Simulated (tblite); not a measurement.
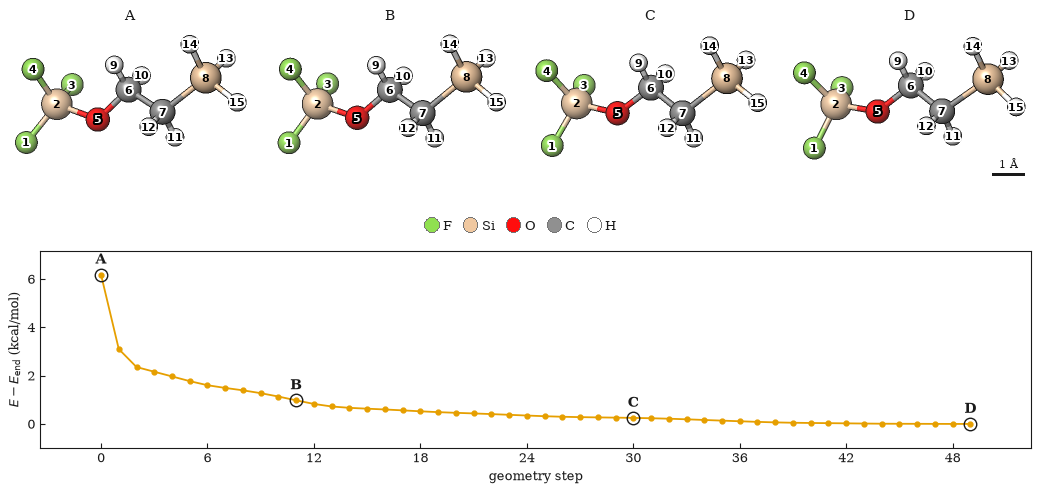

Frames of a relaxation of C2H7F3OSi2, marked on the history of the run. The picture is a ball-and-stick view, seen at a tilt.

Computed with tblite, GFN2-xTB geometry optimisation, gas phase. 

Describe the path.

Answer. After 49 geometry steps the energy has fallen by 6.18 kcal/mol. The largest moves after the best rigid fit, 0.36 Å, are those of F1 and F4. Largest moves by element: F 0.36 Å, O 0.27 Å, H 0.19 Å, C 0.15 Å, Si 0.10 Å. Near-neighbour distances that change, for instance: Si2–O5 1.649 → 1.577 Å, C7–Si8 1.858 → 1.904 Å, Si8–H13 1.492 → 1.464 Å, F1–Si2 1.601 → 1.575 Å. Among the angles between lasting bonds that change: Si2–O5–C6 118.8° → 134.7°, F4–Si2–O5 108.4° → 115.3°, F3–Si2–O5 109.0° → 115.3°. Cost: 0.59 s on 1 thread of Arm Neoverse N1 (shared host). From step 0 to 11: F4 moves most (0.16 Å), energy −5.20 kcal/mol. From step 11 to 30: F1 moves most (0.16 Å), energy −0.73 kcal/mol. From step 30 to 49: H15 moves most (0.15 Å), energy −0.25 kcal/mol.

```csv
step,"E − E(0), kcal/mol"
0,0.00
1,-3.08
2,-3.83
3,-4.02
4,-4.21
5,-4.41
6,-4.58
7,-4.69
8,-4.79
9,-4.91
10,-5.05
12,-5.35
14,-5.51
16,-5.58
18,-5.66
20,-5.72
22,-5.77
24,-5.83
26,-5.88
28,-5.91
31,-5.94
33,-5.99
35,-6.04
37,-6.09
39,-6.13
41,-6.15
43,-6.16
45,-6.17
47,-6.18
49,-6.18
```
